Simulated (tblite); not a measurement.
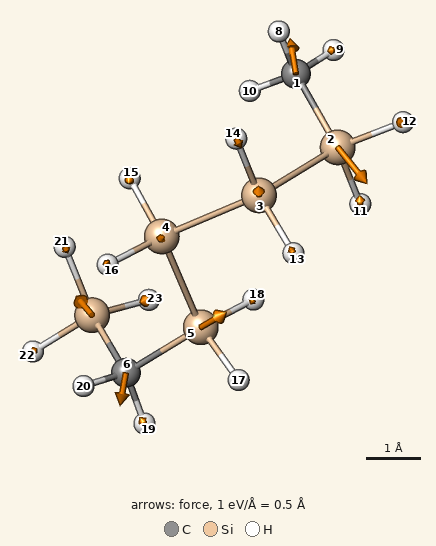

Starting geometry of C₂H₁₆Si₅ with the computed forces as orange arrows. The picture is a ball-and-stick view, seen from a free direction.

Method: GFN2-xTB geometry optimisation, gas phase in tblite. 

Q: What follows when this structure is relaxed?

A: It isn't relaxed: the largest force vector, on a Si atom, is 2.03 eV/Å. The final displacements have little in common with the starting forces (cosine between the two patterns 0.14). The atom that moves furthest after the best rigid fit is an H atom (0.47 Å). By element the largest moves are H 0.47 Å, Si 0.27 Å, C 0.15 Å. Among the contacts that change: C–Si 1.833 → 1.901 Å, H–Si 1.498 → 1.465 Å, Si–Si 2.292 → 2.324 Å, H–Si 1.488 → 1.475 Å. Bond angles that change, for instance: Si–Si–Si 107.3° → 115.0°, H–Si–H 109.1° → 102.3°, Si–C–Si 108.9° → 115.6°. After 98 geometry steps the energy has fallen by 29.4 kJ/mol. The run took 1.1 s on 1 thread of Arm Neoverse V2, with other jobs on the host.
